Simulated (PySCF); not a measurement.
**C3H6O2Si: core-level calculation**

C3H6O2Si, computed with delta-SCF UKS B3LYP, pcX-2 on the ionised atom, pcseg-1 elsewhere, spin-free X2C (PySCF 2.14.0).

Figures and captions count atoms from 1; the log counts them from 0 in places.

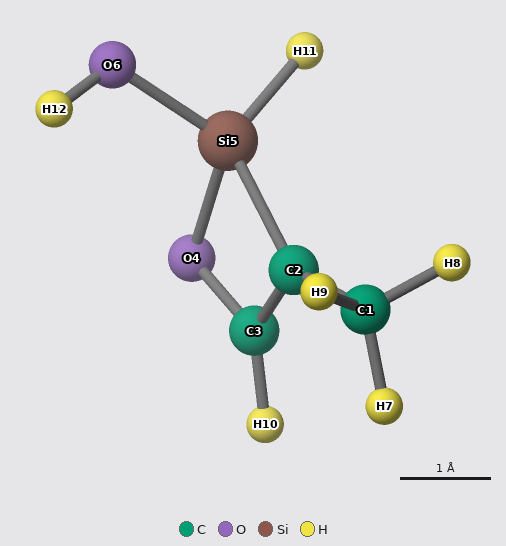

Figure 1. The input geometry (ball-and-stick view, seen at a tilt; atoms are numbered from 1 in the order of the input). Bond lengths as drawn: C–C 1.35 to 1.49 Å, C–H 1.10 Å, C–O 1.38 Å, C–Si 1.85 Å, H–O 0.96 Å, H–Si 1.48 Å and O–Si 1.65 to 1.74 Å.

Input
```
{"job": {"kind": "xps", "xc": "B3LYP"}, "charge": 0, "multiplicity": 1}
C      1.380076     0.841347    -0.599553
C      0.355214     0.031507     0.108164
C      0.409379    -0.643778     1.278983
O     -0.775678    -1.287307     1.556040
Si    -1.326274    -0.729799     0.004876
O     -2.723185     0.144367     0.041755
H      2.311175     0.913514    -0.015396
H      1.636056     0.407950    -1.580350
H      1.027245     1.867940    -0.791414
H      1.221865    -0.773899     2.006696
H     -1.600672    -1.848743    -0.923888
H     -2.715067     0.949476     0.568920
```

The first line tells a small driver script what to run in PySCF; the rest is the geometry in Å.

Machine: 1 CPU thread, shared host.

Run as:
```bash
OMP_NUM_THREADS=1 python <driver script> task.json out
```

Log
```
ground state, core basis on atom 0 (C), 149 functions
  cycle   1  E = -558.40985289  |g| = 9.25e-01
  cycle   2  E = -558.12606135  |g| = 1.53e+00
  cycle   3  E = -558.56954033  |g| = 1.74e-01
  cycle   4  E = -558.57539226  |g| = 8.19e-02
  cycle   5  E = -558.57684777  |g| = 3.23e-02
  cycle   6  E = -558.57709286  |g| = 5.52e-03
  cycle   7  E = -558.57710156  |g| = 1.95e-03
  cycle   8  E = -558.57710148  |g| = 4.42e-04
  E(ground) = -558.57722629 Eh
hole in C 1s of atom 0
  cycle   1  E = -547.32794431  |g| = 1.51e+00
  cycle   2  E = -546.77322377  |g| = 1.75e+00
[... 90 cycles left out ...]
  cycle   1  E = -538.00447280  |g| = 2.23e+00
  cycle   2  E = -536.15195755  |g| = 2.56e+00
  cycle   3  E = -538.51137773  |g| = 7.65e-01
  cycle   4  E = -538.76836153  |g| = 3.07e-01
  cycle   5  E = -538.80467757  |g| = 1.33e-01
  cycle   6  E = -538.80895866  |g| = 8.15e-02
  cycle   7  E = -538.81197091  |g| = 1.11e-02
  cycle   8  E = -538.81202658  |g| = 3.88e-03
  cycle   9  E = -538.81203430  |g| = 1.59e-03
  cycle  10  E = -538.81203513  |g| = 4.71e-04
  E(ion) = -538.81144696 Eh   <S^2> = 0.7567   hole on atom = 1.000   binding energy = 538.746 eV
```

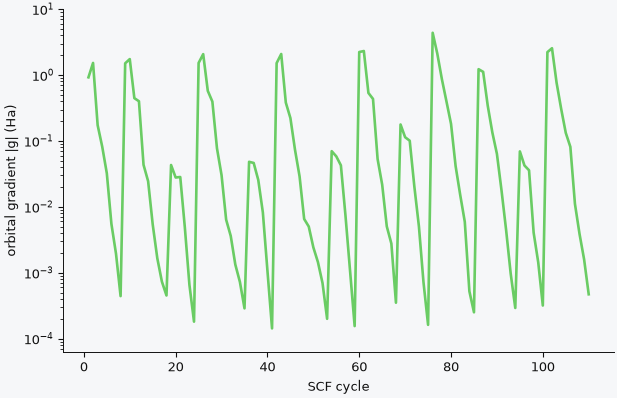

Figure 2. Convergence of the self-consistent field: orbital gradient |g| against the SCF cycle. All cycles printed in the log are drawn one after another.

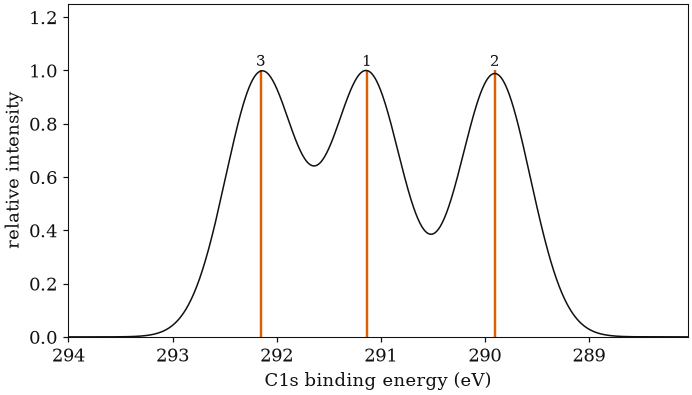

Figure 3. C1s binding energies by ΔSCF of the atoms computed, labelled by atom number, with a Gaussian envelope of 0.8 eV full width. They run from 289.90 eV (atom 2) to 292.15 eV (atom 3).

Results in brief

| quantity | value |
| --- | --- |
| outcome | converged |
| wall time | 62 s |
| peak memory | 0.61 GiB |

Hardware used: one thread of Arm Neoverse V1. The machine was shared with other jobs.
